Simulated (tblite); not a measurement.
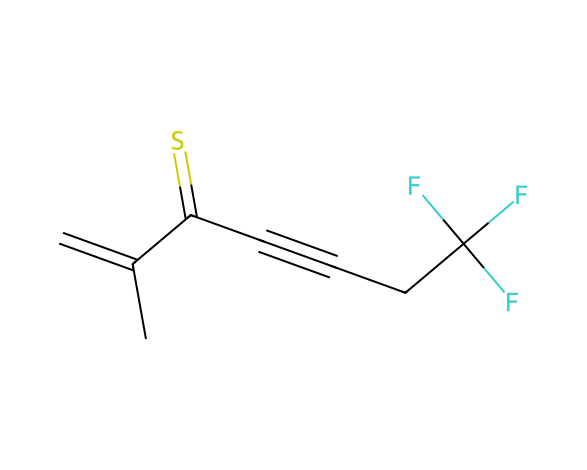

Figure made from data computed with tblite.

2D structure.

Q: Transcribe the drawing into SMILES.

A: C=C(C)C(=S)C#CCC(F)(F)F

Q: What is the molecular formula?

A: C8H7F3S.

Time and hardware: the GFN2-xTB harmonic vibrations run behind this (19 atoms in its input) took 1.2 s (wall time) on 2 threads of Intel Xeon Platinum 8375C, with a peak memory of 0.18 GiB. The host was shared, so the time is rough.
